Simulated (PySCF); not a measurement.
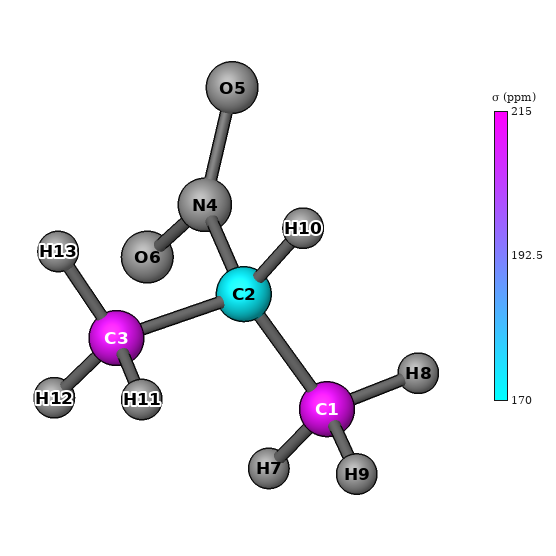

Atoms are coloured by their isotropic NMR shieldings (C only, the others grey). Computed geometry: PBE0-D3(BJ)/def2-SVP optimisation. No frequency run is at hand to confirm it as a minimum. Properties computed with GIAO PBE0/STO-3G NMR shielding, non-relativistic, gas phase (PySCF 2.14.0).

List the isotropic NMR shieldings of the C atoms.

```tsv
atom	σ (ppm)
C1	212.1
C2	172.2
C3	211.4
```

Time and hardware: the PBE0/STO-3G NMR shielding run behind this (13 atoms in its input) needed 3.1 s (wall time) on one thread of Arm Neoverse V1, with a peak memory of 0.51 GiB. The host was shared with other jobs.
